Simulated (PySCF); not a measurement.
**Run report: CH3AlO, geometry relaxation**

The run: geometry relaxation of CH3AlO. Method and program: RKS PBE-D4/def2-SVP, density fitting (PySCF 2.14.0).

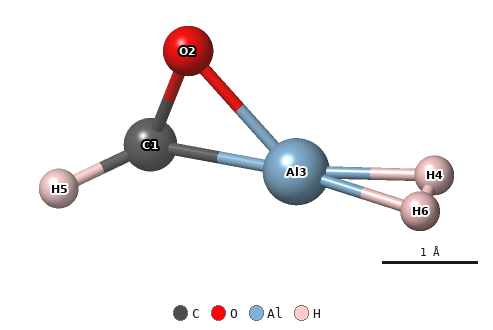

The structure as given in the input (ball-and-stick view, seen at a tilt; atoms are numbered from 1 in the order of the input). Sticks mark near contacts.

Input file
```python
import json, numpy as np
from pyscf import gto, scf, dft, mp, cc
EV, BOHR = 27.211386245988, 0.529177210903
mol = gto.M(atom="""
C -0.009090 -0.328362 -0.750903
O 0.222964 -0.965665 0.571281
Al -0.055475 0.697977 0.824869
H -0.577007 1.452673 2.036825
H 0.861750 -0.390411 -1.404045
H -0.134915 1.719714 2.011705
""", basis="def2-svp", charge=0, spin=0, max_memory=4335, verbose=0)
def mean_field(mol, dm=None):
    mf = dft.RKS(mol, xc="pbe").density_fit()
    mf.conv_tol = 1e-9; mf.grids.level = 4
    mf.kernel(dm0=dm)
    if not mf.converged: mf = mf.newton().run(mf.mo_coeff, mf.mo_occ)
    assert mf.converged
    return mf
def d4(mol):
    from pyscf.dispersion.dftd4 import DFTD4Dispersion
    real = gto.M(atom=[(mol.atom_pure_symbol(i), mol.atom_coord(i)) for i in range(6)], unit='B', charge=mol.charge, spin=None, basis='def2-svp', verbose=0)
    r = DFTD4Dispersion(real, xc="pbe", atm=True).get_dispersion(grad=True); return r["energy"], r["gradient"]
def energy_and_gradient(mol, dm=None):
    mf = mean_field(mol, dm); e, g = d4(mol)
    return mf, (mf.e_tot + e) * EV, (mf.nuc_grad_method().kernel()[:6] + g) * EV / BOHR
out = {}
# rational-function steps on a BFGS-updated Hessian; the first Hessian (eV/A^2) comes from GFN2-xTB
H = np.load("h0.npy"); x = mol.atom_coords(unit="A").ravel(); dm = old = None; trust = 0.2; steps = []
for it in range(90):
    mol.set_geom_(x.reshape(-1, 3), unit="A"); mf, e, g = energy_and_gradient(mol, dm); g = g.ravel(); dm = mf.make_rdm1()
    print(f"relax step {it + 1}: E = {e:.6f} eV, largest force component {abs(g).max():.4f} eV/A", flush=True); steps.append([e, x.reshape(-1, 3).tolist(), (-g).reshape(-1, 3).tolist()])
    if abs(g).max() < 0.03: out['converged'] = True; break
    if old is not None:
        s, z = x - old[0], g - old[1]
        if s @ z > 1e-8: H = H + np.outer(z, z) / (s @ z) - np.outer(H @ s, H @ s) / (s @ H @ s)
        trust = max(0.03, trust / 2) if e > old[2] + 1e-4 else min(0.35, trust * 1.3)
    w, V = np.linalg.eigh(H); w = np.maximum(abs(w), 0.08); f = V.T @ g; M = np.diag(np.append(w, 0.0)); M[-1, :-1] = M[:-1, -1] = f
    dx = V @ (-f / (w - np.linalg.eigvalsh(M)[0])); big = np.linalg.norm(dx.reshape(-1, 3), axis=1).max(); dx *= min(1, trust / big)
    old = (x, g, e); x = x + dx
out.update(energy=e, forces=steps[-1][2], positions=steps[-1][1], steps=steps)
out['s2'] = mf.spin_square()[0]; out['nelec'] = mol.nelec
print(f"Total energy {out['energy']:.6f} eV, <S^2> {out['s2']:.4f}")
json.dump(out, open("out.json", "w"), default=float)
```

Run on 2 threads of INTEL XEON PLATINUM @ 2.30GHz, 23 GiB of memory available, shared host.

Command:
```bash
OMP_NUM_THREADS=2 python run.py
```

Output
```
relax step 1: E = -9708.284725 eV, largest force component 20.0342 eV/A
relax step 2: E = -9711.045643 eV, largest force component 8.8810 eV/A
relax step 3: E = -9712.711817 eV, largest force component 4.5814 eV/A
relax step 4: E = -9714.075974 eV, largest force component 3.4079 eV/A
relax step 5: E = -9714.506557 eV, largest force component 7.2367 eV/A
relax step 6: E = -9714.950867 eV, largest force component 2.5159 eV/A
relax step 7: E = -9714.812280 eV, largest force component 2.9297 eV/A
relax step 8: E = -9715.208539 eV, largest force component 2.7886 eV/A
relax step 9: E = -9715.325274 eV, largest force component 1.4292 eV/A
relax step 10: E = -9715.387455 eV, largest force component 2.3559 eV/A
relax step 11: E = -9715.468697 eV, largest force component 1.6793 eV/A
relax step 12: E = -9715.533232 eV, largest force component 1.2893 eV/A
relax step 13: E = -9715.585733 eV, largest force component 0.5917 eV/A
relax step 14: E = -9715.607428 eV, largest force component 1.2079 eV/A
relax step 15: E = -9715.631881 eV, largest force component 0.5294 eV/A
relax step 16: E = -9715.646259 eV, largest force component 0.2712 eV/A
relax step 17: E = -9715.652614 eV, largest force component 0.0886 eV/A
relax step 18: E = -9715.656414 eV, largest force component 0.0854 eV/A
relax step 19: E = -9715.657784 eV, largest force component 0.1125 eV/A
relax step 20: E = -9715.659705 eV, largest force component 0.1076 eV/A
relax step 21: E = -9715.661036 eV, largest force component 0.0585 eV/A
relax step 22: E = -9715.661499 eV, largest force component 0.0271 eV/A
```

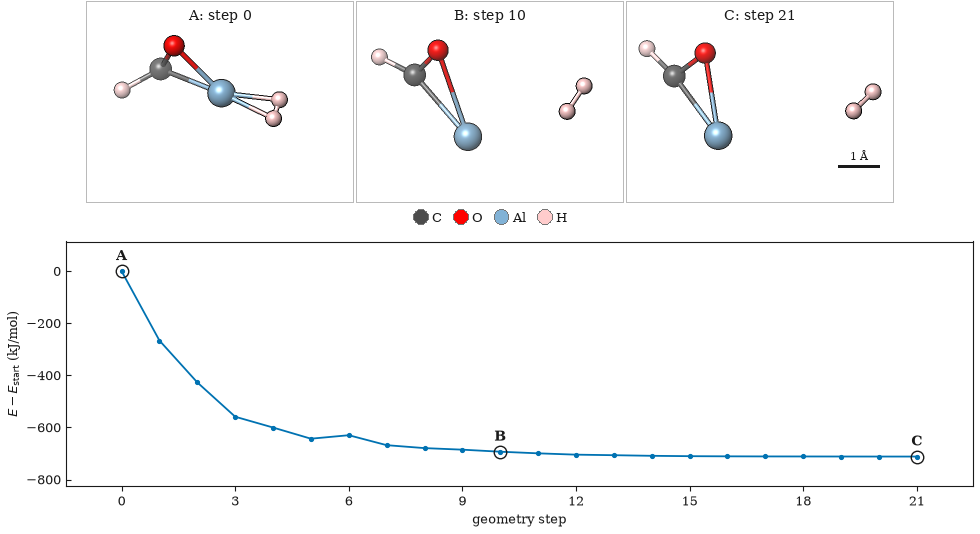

Frames of the relaxation (ball-and-stick view, seen at a tilt) above the curves, on which the letters mark them (the first geometry is step 0 here and step 1 in the log).

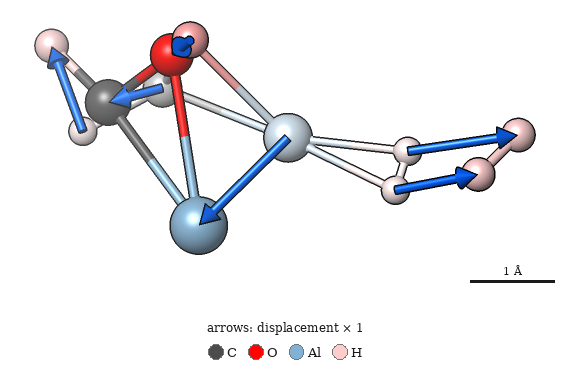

Start (faint) and end (solid) with the displacements as blue arrows, at true length (ball-and-stick view, seen at a tilt). The two geometries are laid on each other by the best rigid fit. Over 21 geometry steps the energy falls by 711.8 kJ/mol. The largest force component goes from 20 to 0.027 eV/Å. Al3 moves most after the best rigid fit: 1.51 Å. Largest moves by element: Al 1.51 Å, H 1.36 Å, C 0.69 Å, O 0.47 Å. Among the contacts that change: Al3–H4 1.520 → 4.030 Å, Al3–H6 1.568 → 3.536 Å, O2–Al3 1.706 → 2.078 Å, H4–H6 0.517 → 0.769 Å. Bonds break: Al3–H4 (1.52 → 4.03 Å), Al3–H6 (1.57 → 3.54 Å). Among the angles that change: Al3–C1–H5 123.5° → 171.0°, O2–C1–Al3 59.5° → 73.2°, C1–Al3–O2 48.6° → 35.5°. (Atoms are counted from 1 in the order of the input.)

```
Total energy -9715.661499 eV, <S^2> 0.0000
```

Trajectory as extended XYZ (Å, eV, eV/Å), 17 of the 22 frames kept, from step=1 to step=22
```
6
Properties=species:S:1:pos:R:3:forces:R:3 step=1 energy=-9708.28472
C    -0.0091   -0.3284   -0.7509   -1.1397   0.6523   1.2305
O     0.2230   -0.9657    0.5713    0.1628  -2.2610   0.1515
Al   -0.0555    0.6980    0.8249    2.0423   0.2575  -4.7442
H    -0.5770    1.4527    2.0368  -20.0342 -10.3437   4.2686
H     0.8618   -0.3904   -1.4040    0.8008  -0.3978  -0.6959
H    -0.1349    1.7197    2.0117   18.1677  12.0934  -0.2106
6
Properties=species:S:1:pos:R:3:forces:R:3 step=2 energy=-9711.04564
C    -0.0167   -0.3915   -0.7351   -0.2356   0.1118   1.1314
O     0.2139   -0.9872    0.5431    0.0195  -0.5140  -0.8195
Al    0.0430    0.8204    0.7012    1.8868   0.6055  -3.1504
H    -0.6643    1.4331    2.1318   -8.8810  -4.2270   3.0344
H     0.8622   -0.4318   -1.4308    0.0626  -0.8807  -0.3328
H    -0.1300    1.7430    2.0796    7.1480   4.9048   0.1368
6
Properties=species:S:1:pos:R:3:forces:R:3 step=4 energy=-9714.07597
C     0.0240   -0.3607   -0.7422    2.4653  -1.7314   2.2505
O     0.2434   -0.9328    0.4787   -0.5878   1.3939  -3.4079
Al    0.3872    1.1952    0.4012    0.3941   0.7610  -0.2882
H    -0.9151    1.3363    2.4376    0.0746   0.1581   0.4815
H     0.7876   -0.7543   -1.5808   -1.6308  -0.3294   0.7003
H    -0.2188    1.7024    2.2951   -0.7150  -0.2512   0.2641
6
Properties=species:S:1:pos:R:3:forces:R:3 step=5 energy=-9714.50656
C     0.1832   -0.3362   -0.6805    1.4773   1.9373  -7.2367
O     0.2750   -0.8839    0.3415    0.2565  -3.0935   5.9495
Al    0.4932    1.4636    0.2951    0.1281   0.3076  -0.3348
H    -1.0543    1.2709    2.5928    1.0446   0.6049   0.0466
H     0.7314   -0.9773   -1.6928   -1.5010   0.9514   1.2907
H    -0.3201    1.6495    2.4336   -1.4054  -0.7078   0.2843
6
Properties=species:S:1:pos:R:3:forces:R:3 step=6 energy=-9714.95087
C     0.3452   -0.2844   -0.7683    1.0333  -1.9683   1.6425
O     0.1585   -0.9086    0.3588    0.3667   1.6260  -2.5159
Al    0.4984    1.4480    0.2606    0.0204   0.2148  -0.0229
H    -1.1958    1.2253    2.5627    1.1920   0.5815   0.1528
H     0.9431   -0.8711   -1.6031   -1.1110   0.1972   0.5859
H    -0.4406    1.5778    2.4789   -1.5013  -0.6511   0.1580
6
Properties=species:S:1:pos:R:3:forces:R:3 step=8 energy=-9715.20854
C     0.4648   -0.2772   -0.7648    0.7473   1.7887  -2.7886
O     0.4758   -0.8454    0.2986   -0.0438  -1.3741   2.6039
Al    0.4639    1.5138    0.2256   -0.0300   0.1173   0.0359
H    -1.3314    1.0688    2.6758    1.0355   0.7196   0.0000
H     0.8811   -0.7887   -1.6956   -0.4688  -0.4589  -0.0338
H    -0.6453    1.5157    2.5503   -1.2401  -0.7928   0.1826
6
Properties=species:S:1:pos:R:3:forces:R:3 step=9 energy=-9715.32527
C     0.6412   -0.2438   -0.7570    0.6315  -1.4292  -0.7445
O     0.4918   -0.8094    0.3552    0.0750   0.8107  -0.7421
Al    0.4474    1.5607    0.2066    0.1027  -0.1459   0.0101
H    -1.4636    1.0834    2.6475    1.0600   0.7263   0.0085
H     0.9710   -0.9368   -1.7007   -0.6244   0.8274   1.2976
H    -0.7787    1.5323    2.5391   -1.2448  -0.7890   0.1703
6
Properties=species:S:1:pos:R:3:forces:R:3 step=10 energy=-9715.38746
C     0.8291   -0.1273   -0.8507   -0.6034  -1.3593   2.3559
O     0.5159   -0.7873    0.2187    0.4509   2.0242  -1.7523
Al    0.4182    1.5708    0.2046    0.0248  -0.2405   0.1373
H    -1.6604    0.9224    2.7076    0.9333   0.6350   0.0932
H     1.1910   -0.7648   -1.6687    0.2508  -0.3797  -0.8634
H    -0.9847    1.3728    2.6791   -1.0565  -0.6796   0.0291
6
Properties=species:S:1:pos:R:3:forces:R:3 step=11 energy=-9715.46870
C     0.7972   -0.1815   -0.8409   -0.0866   1.6793  -0.3607
O     0.6882   -0.7299    0.2531   -0.1816  -0.3677   1.3381
Al    0.3872    1.5611    0.2103    0.1299  -0.3419  -0.0874
H    -1.6531    0.9081    2.7194    0.5621   0.4739   0.0689
H     1.1170   -0.7691   -1.7014    0.2671  -0.9156  -1.0132
H    -1.0276    1.3983    2.6495   -0.6907  -0.5284   0.0540
6
Properties=species:S:1:pos:R:3:forces:R:3 step=13 energy=-9715.58573
C     0.8808   -0.0722   -0.9008    0.0824  -0.3232  -0.5917
O     0.7699   -0.6372    0.2095   -0.0679   0.3182   0.1851
Al    0.3784    1.5482    0.2459    0.1315  -0.1243   0.0543
H    -1.7309    0.7923    2.7897    0.1752   0.1707   0.0881
H     1.1471   -0.7394   -1.7917   -0.0504   0.1759   0.2592
H    -1.1357    1.2926    2.7361   -0.2710  -0.2175   0.0047
6
Properties=species:S:1:pos:R:3:forces:R:3 step=14 energy=-9715.60743
C     1.0087   -0.0431   -0.9659   -0.4569   0.1856   1.2079
O     0.8166   -0.5347    0.1947    0.1040   0.5602  -0.8048
Al    0.3735    1.5635    0.2468    0.2780  -0.5028  -0.2923
H    -1.8870    0.7359    2.7904   -0.4109  -0.3412   0.0801
H     1.3118   -0.7699   -1.7606    0.1375  -0.2105  -0.1685
H    -1.3156    1.2295    2.7790    0.3482   0.3088  -0.0224
6
Properties=species:S:1:pos:R:3:forces:R:3 step=15 energy=-9715.63188
C     0.9409    0.0773   -1.0482   -0.1293  -0.0647   0.5191
O     0.8759   -0.4778    0.0897    0.0065   0.1608  -0.1999
Al    0.4052    1.5183    0.2935    0.0234   0.1876   0.0757
H    -1.8366    0.5792    2.9247   -0.5294  -0.4764   0.0811
H     1.2065   -0.6040   -1.8836    0.1480  -0.2538  -0.4384
H    -1.2852    1.0875    2.9062    0.4811   0.4470  -0.0375
6
Properties=species:S:1:pos:R:3:forces:R:3 step=17 energy=-9715.65261
C     0.9884    0.0821   -1.0451   -0.0700  -0.0886  -0.0604
O     0.9311   -0.4562    0.0935   -0.0011   0.0290   0.0414
Al    0.4296    1.5530    0.2752    0.0584   0.0485   0.0028
H    -1.9225    0.5429    2.9390    0.0205   0.0309   0.0477
H     1.2533   -0.6099   -1.8971    0.0447   0.0328  -0.0077
H    -1.3683    1.0786    2.9180   -0.0523  -0.0522  -0.0240
6
Properties=species:S:1:pos:R:3:forces:R:3 step=18 energy=-9715.65641
C     0.9907    0.0937   -1.0666   -0.0296   0.0461  -0.0357
O     0.9377   -0.4252    0.0814    0.0191  -0.0854   0.0333
Al    0.4632    1.5756    0.2664    0.0343   0.0397  -0.0477
H    -1.9468    0.5148    2.9647    0.0523   0.0584   0.0370
H     1.2653   -0.6058   -1.9108   -0.0014   0.0158   0.0368
H    -1.3919    1.0513    2.9453   -0.0742  -0.0742  -0.0237
6
Properties=species:S:1:pos:R:3:forces:R:3 step=19 energy=-9715.65778
C     0.9929    0.1065   -1.0800   -0.0140   0.1035  -0.0452
O     0.9441   -0.4112    0.0679    0.0156  -0.1125   0.0827
Al    0.4844    1.5921    0.2587    0.0234   0.0266  -0.0543
H    -1.9575    0.4917    2.9873    0.0798   0.0833   0.0306
H     1.2662   -0.5925   -1.9235   -0.0081  -0.0046   0.0091
H    -1.4021    1.0290    2.9676   -0.0962  -0.0960  -0.0229
6
Properties=species:S:1:pos:R:3:forces:R:3 step=21 energy=-9715.66104
C     0.9899    0.1546   -1.1209    0.0220   0.0480  -0.0296
O     0.9627   -0.3781    0.0209    0.0035  -0.0461   0.0494
Al    0.5507    1.6426    0.2322   -0.0018   0.0098  -0.0110
H    -1.9635    0.4115    3.0732    0.0531   0.0535   0.0179
H     1.2332   -0.5361   -1.9798   -0.0193  -0.0069  -0.0046
H    -1.4086    0.9466    3.0451   -0.0570  -0.0585  -0.0223
6
Properties=species:S:1:pos:R:3:forces:R:3 step=22 energy=-9715.66150
C     0.9876    0.1666   -1.1310    0.0191  -0.0145  -0.0271
O     0.9674   -0.3724    0.0084    0.0002   0.0000   0.0103
Al    0.5666    1.6550    0.2246   -0.0005   0.0027   0.0057
H    -1.9600    0.3891    3.0983    0.0025   0.0041   0.0179
H     1.2149   -0.5224   -1.9971   -0.0167   0.0150   0.0174
H    -1.4063    0.9221    3.0656   -0.0042  -0.0075  -0.0244
```

Summary

```json
{"quantity": "outcome", "value": "converged"}
{"quantity": "total energy", "value": "−9715.6615 eV"}
{"quantity": "largest force (length of the vector) at the end", "value": "0.036 eV/Å"}
{"quantity": "wall time", "value": "65 s (CPU time 2.1 min)"}
{"quantity": "peak memory", "value": "0.61 GiB"}
```

Hardware used: 2 threads of Intel Xeon Platinum 8581C. The machine was shared with other jobs.
